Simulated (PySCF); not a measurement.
The calculation's input:

```
{"job": {"kind": "nmr", "xc": "PBE0", "basis": "pcSseg-1"}, "charge": 0, "multiplicity": 1}
C      3.078493     1.645525    -0.665121
C      2.466857     0.274744    -0.550708
O      2.768379    -0.684133    -1.209144
O      1.523015     0.251048     0.397916
C      0.875011    -1.009348     0.612300
C     -0.124058    -0.837195     1.706164
C     -1.436464    -0.906289     1.525291
Cl    -2.459239    -0.634463     2.903274
Si    -2.434968    -1.180248    -0.069726
Si    -2.667385     0.860703    -1.137058
H      3.831990     1.644274    -1.446633
H      3.528615     1.918802     0.286180
H      2.301718     2.370779    -0.894188
H      0.408850    -1.333145    -0.322569
H      1.639296    -1.745878     0.891866
H      0.297450    -0.615237     2.678388
H     -3.684971    -1.795975     0.385380
H     -1.745511    -2.214299    -0.854507
H     -1.372072     1.459296    -1.474710
H     -3.412645     0.709283    -2.389377
H     -3.391281     1.838698    -0.321665
```

Command:

```sh
OMP_NUM_THREADS=1 python probes_run.py task.json out
```

Geometry: GFN2-xTB.

All numbers below come from PBE0/pcSseg-1, SCF density, gas phase, non-relativistic in PySCF.

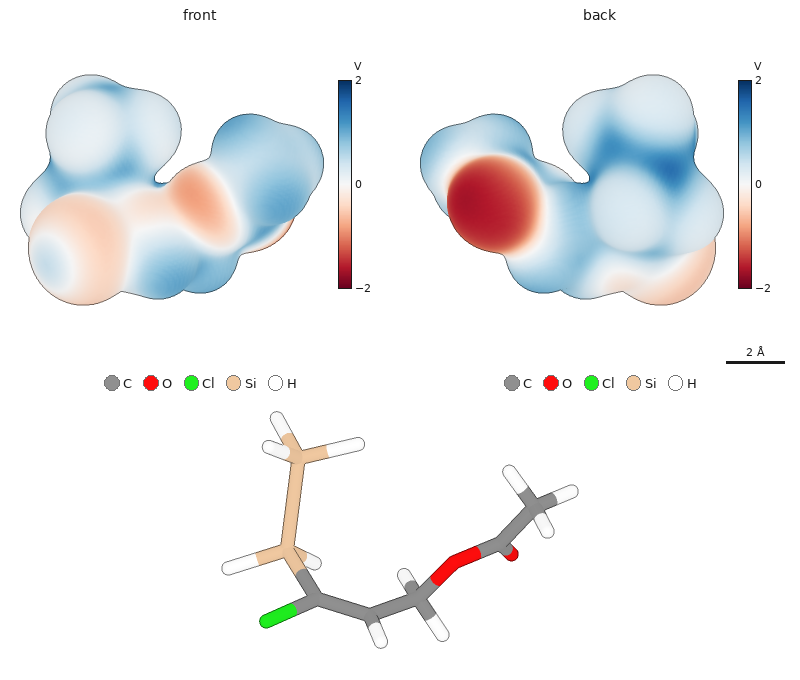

C₅H₁₁ClO₂Si₂ (SMILES CC(=O)OC/C=C(/Cl)[SiH2][SiH3]). The molecular electrostatic potential painted on the density surface at 0.002 e/bohr³, seen from the front and from behind; the colour scale runs from red (negative) to blue (positive). The bare structure is drawn below in the same view.

### Where is the surface potential most negative and most positive?

The most negative region (about −1.6 V, or −37 kcal/mol for a unit charge) lies over O3, the most positive (about +1.4 V, or +32 kcal/mol for a unit charge) over Si9. Cl8 shows a σ-hole: about +0.4 V, or +9 kcal/mol for a unit charge at the tip opposite its bond, against about −0.4 V, or −9 kcal/mol for a unit charge on its flanks. O3 is a likely acceptor of a hydrogen bond.

### What dipole moment does the calculation give?

Its dipole moment is 1.16 D.

Timing: the PBE0/pcSseg-1 NMR shielding run behind this (21 atoms in its input) needed 87 s (wall time) on one thread of Arm Neoverse V1, with a peak memory of 1.1 GiB. The host was shared with other jobs, which can slow a run.
